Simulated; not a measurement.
**C₃H₆FInO (SMILES C=C[C](O)(F)[InH2]): density, localisation and related maps**

The calculation's input:

```
crystal:
  periodic: [false, false, false]
  atoms:
    - {symbol: C, position_ang: [1.225450, -1.275971, 0.668294]}
    - {symbol: C, position_ang: [0.588815, -0.123286, 0.857876]}
    - {symbol: C, position_ang: [0.072120, 0.732245, -0.235534]}
    - {symbol: O, position_ang: [0.719359, 0.565519, -1.436285]}
    - {symbol: F, position_ang: [0.209684, 2.072906, 0.179535]}
    - {symbol: In, position_ang: [-2.091938, 0.356972, -0.539159]}
    - {symbol: H, position_ang: [1.423721, -1.655178, -0.328582]}
    - {symbol: H, position_ang: [1.552077, -1.881000, 1.504891]}
    - {symbol: H, position_ang: [0.373739, 0.233916, 1.861126]}
    - {symbol: H, position_ang: [1.674491, 0.565486, -1.272226]}
    - {symbol: H, position_ang: [-2.602737, -0.331297, -2.030743]}
    - {symbol: H, position_ang: [-3.144791, 0.739697, 0.770806]}
basis:
  gaussian: {orbitals: def2-TZVPP}
hamiltonian: {xc: pbe0, dispersion: d4}
output: {orbitals: {seedname: orbitals}}
```

Command:

```sh
dft run in.yaml --threads 4 --pin off --events-out ev --progress --plain --max-ram 10444MiB
```

Geometry: PBE0-D4/def2-TZVP; core potentials replace the inner electrons of In.

Method: RKS PBE0-D4/def2-TZVPP.

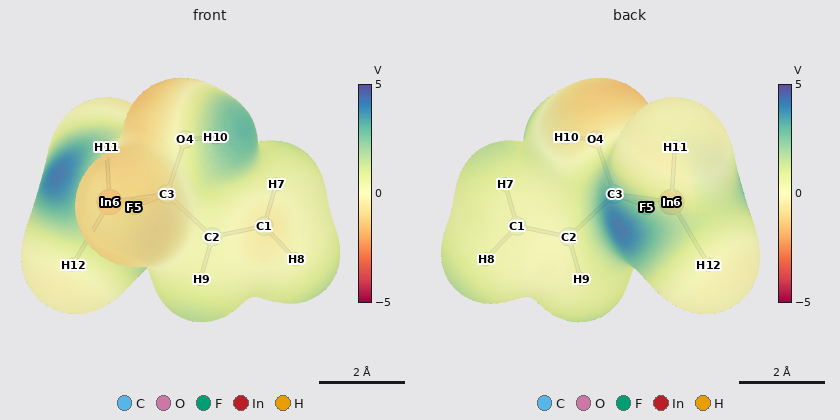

Figure 1. The electrostatic potential painted on the density surface at 0.004 e/bohr³, seen from the front and from behind; red is negative and blue positive.

Which sites attract a positive test charge, and which a negative one?

Answer. A positive charge is drawn to the negative regions and a negative charge to the positive ones. The most negative region (about −1.4 V, or −32 kcal/mol for a unit charge) lies over O4, the most positive (about +4.2 V, or +97 kcal/mol for a unit charge) over In6. O4 is a likely acceptor of a hydrogen bond.

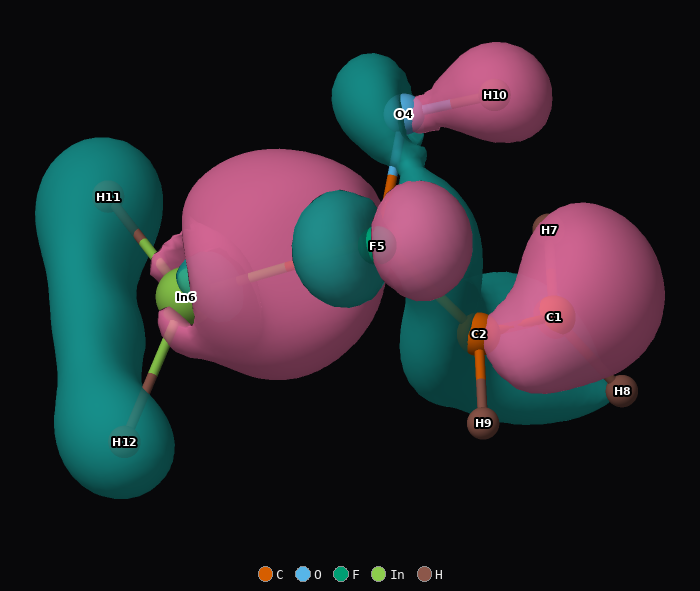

Figure 2. The HOMO at ±0.1 Å⁻³ᐟ² (teal and pink are the two phases), seen at a tilt.

Where does this orbital lie, and at what energy?

Answer. By Hirshfeld shares it lies mainly on C3 (about 25 %), In6 (about 20 %), C1 (about 15 %), C2 (about 10 %) and F5 (about 10 %). Its energy is −6.88 eV.

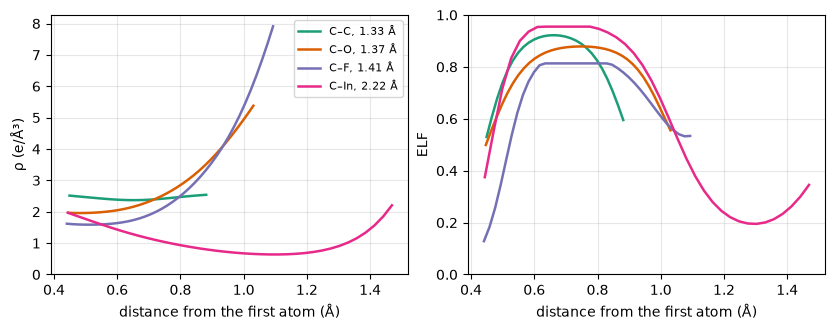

Figure 3. Electron density and electron localisation function along straight lines between neighbouring atoms. The curves leave out the atomic cores.

Compare the contacts.

Answer. C–C (1.33 Å): the density is about 2.4 e/Å³ at the midpoint; the ELF peaks at about 0.90 between the atoms (a short, multiple covalent bond).
C–O (1.37 Å): the density is about 2.3 e/Å³ at the midpoint, with its minimum of 2 e/Å³ about 0.5 Å from C; the ELF peaks at about 0.90 between the atoms (a shared but strongly polarised pair).
C–F (1.41 Å): ρ at the midpoint is about 1.9 e/Å³, with its minimum of 1.6 e/Å³ about 0.5 Å from C; the ELF peaks at about 0.80 between the atoms: a polar covalent bond.
C–In (2.22 Å): ρ at the midpoint is about 0.64 e/Å³; the ELF peaks at about 0.95 in the valence shell of C, 0.6 Å from its nucleus, and drops to about 0.20 between the two atoms.

Timing: the PBE0-D4/def2-TZVPP single point behind this (12 atoms in its input) needed 4.8 s (wall time) on 4 threads of Arm Neoverse V2. The host was shared, and the program was a development build.
